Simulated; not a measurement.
# Relaxation around Br on the N site in BN

Br on the N site in BN, a crystal with space group P6₃mc: charge state +1, in a supercell of 128 atoms whose total spin moment was set to 1 μB. The atoms were relaxed with r²SCAN.

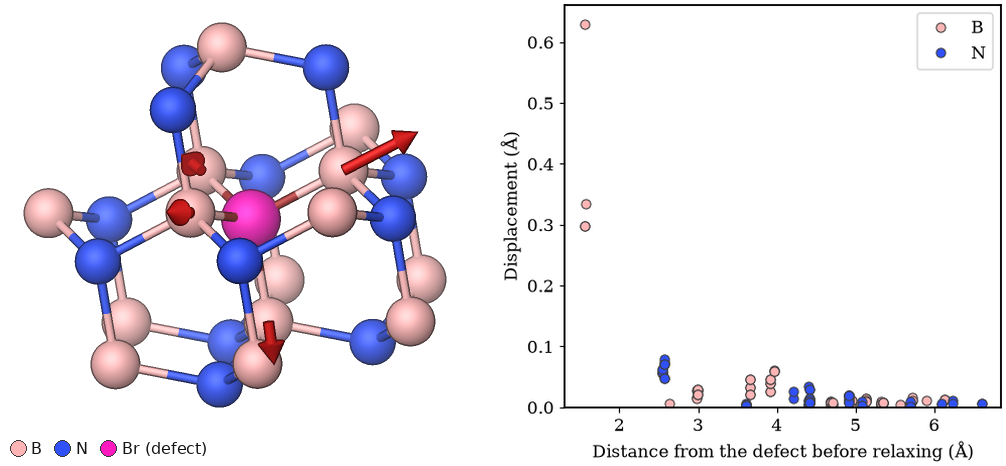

Left: the surroundings of the defect before relaxing, with arrows 2 times as long as the displacements. Right: how far each other atom moves.

The nearest neighbours of the Br atom are four B. Their distance from it grows from 1.56 to 1.95 Å on average. They don't all do so alike: afterwards they lie between 1.89 and 2.15 Å away. The largest displacement of another atom is 0.63 Å; beyond 4.9 Å, half the shortest distance between a defect and its periodic image, no atom moves by more than 0.02 Å.

Measured cost: 14 min on 4 threads of Intel Xeon Platinum 8375C at 2.90GHz (Ice Lake), shared host (relaxation of atoms, r2SCAN, spin-polarised, B64BrN63, 128 atoms, charge +1, k-mesh 1×1×1, cutoff 500 eV).
